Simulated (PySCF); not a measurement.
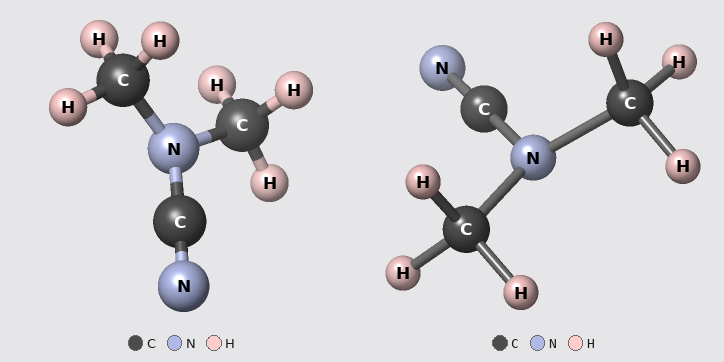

Both panels show the same species.

The computed structure is the end point of a PBE0-D3(BJ)/def2-SVP optimisation. No frequency run is at hand to confirm it as a minimum.

**Which formula does it have?**

C₃H₆N₂, 11 atoms: 3 carbon, 6 hydrogen and 2 nitrogen.

**Which point group does it belong to?**

Cs.

More results for the same structure follow; atom numbers are the same in all pictures, views and colours differ.

## Levels of theory compared

No frequency run is at hand to confirm it as a minimum. Program: PySCF 2.14.0.

Tabulate HOMO–LUMO gap (eV), HOMO energy (eV) at these levels: B3LYP/pcSseg-2; B97-D/pcSseg-2; BLYP/pcSseg-2; BP86/pcSseg-2; KT2/pcSseg-2; KT3/pcSseg-2; LDA/pcSseg-2; OPBE/pcSseg-2; PBE/pcSseg-2; PBE0/pcSseg-2; mPW1PW91/pcSseg-2.

| level | HOMO–LUMO gap (eV) | HOMO energy (eV) |
| --- | --- | --- |
| B3LYP/pcSseg-2 | 6.72 | −6.86 |
| B97-D/pcSseg-2 | 5.39 | −5.78 |
| BLYP/pcSseg-2 | 5.12 | −5.67 |
| BP86/pcSseg-2 | 5.50 | −5.88 |
| KT2/pcSseg-2 | 5.32 | −5.85 |
| KT3/pcSseg-2 | 5.18 | −5.88 |
| LDA/pcSseg-2 | 5.27 | −5.93 |
| OPBE/pcSseg-2 | 5.34 | −5.76 |
| PBE/pcSseg-2 | 5.25 | −5.78 |
| PBE0/pcSseg-2 | 7.24 | −7.07 |
| mPW1PW91/pcSseg-2 | 7.25 | −7.10 |

## Dipole moment

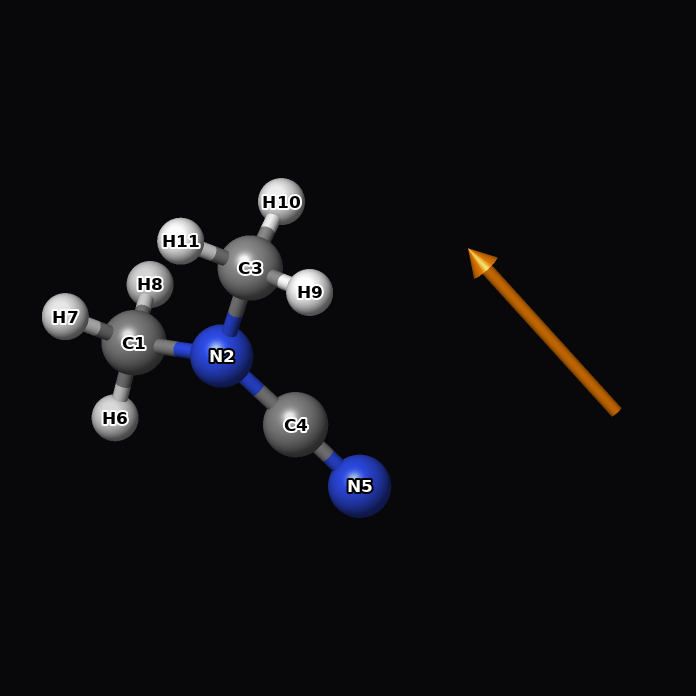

The arrow beside the molecule shows the direction of the dipole moment, from the negative to the positive end (its length means nothing). No frequency run is at hand to confirm it as a minimum. Properties computed with PBE0/pcSseg-2, gas phase (PySCF 2.14.0).

**How large is the dipole moment?**

5.01 D; it points from the side of N5 to the side of H7, H11 (the outermost atoms at the two ends).

## NMR shielding

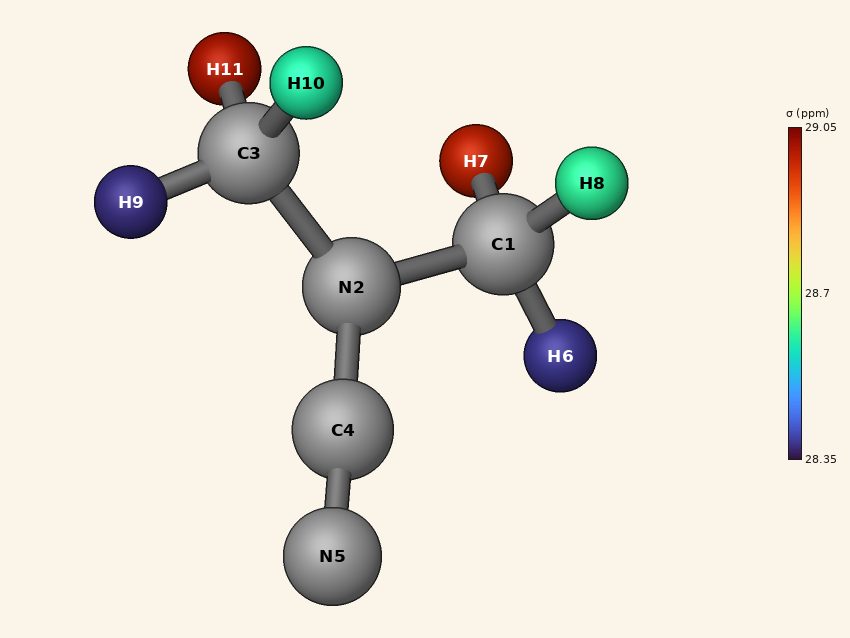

Atoms are coloured by their isotropic NMR shieldings (H only, the others grey). No frequency run is at hand to confirm it as a minimum. Method: GIAO KT3/pcSseg-2 NMR shielding, non-relativistic, gas phase (PySCF 2.14.0).

**Which H atom is the most shielded (lowest chemical shift)?**

H7, H11 (28.99 to 29.00 ppm).

**Which H atom is the least shielded (highest chemical shift)?**

H6, H9 (28.38 to 28.39 ppm).

**How wide is the range of H shifts?**

0.62 ppm.

List the isotropic NMR shieldings of the H atoms.

```tsv
atom	σ (ppm)
H6	28.39
H7	28.99
H8	28.61
H9	28.38
H10	28.60
H11	29.00
```

Cost: 12 timed runs behind this (inputs of 11 atoms) needed 16 to 26 s of wall time each (median 24 s), on one thread of Intel Xeon 6975P-C. Among them: PBE0-D3(BJ)/def2-SVP geometry optimisation, 16 s; B3LYP/pcSseg-2 NMR shielding, 17 s; LDA/pcSseg-2 NMR shielding, 20 s; OPBE/pcSseg-2 NMR shielding, 24 s; B97-D/pcSseg-2 NMR shielding, 25 s; BLYP/pcSseg-2 NMR shielding, 26 s. This isn't a like-for-like benchmark. The hosts were shared with other jobs, which can slow a run.
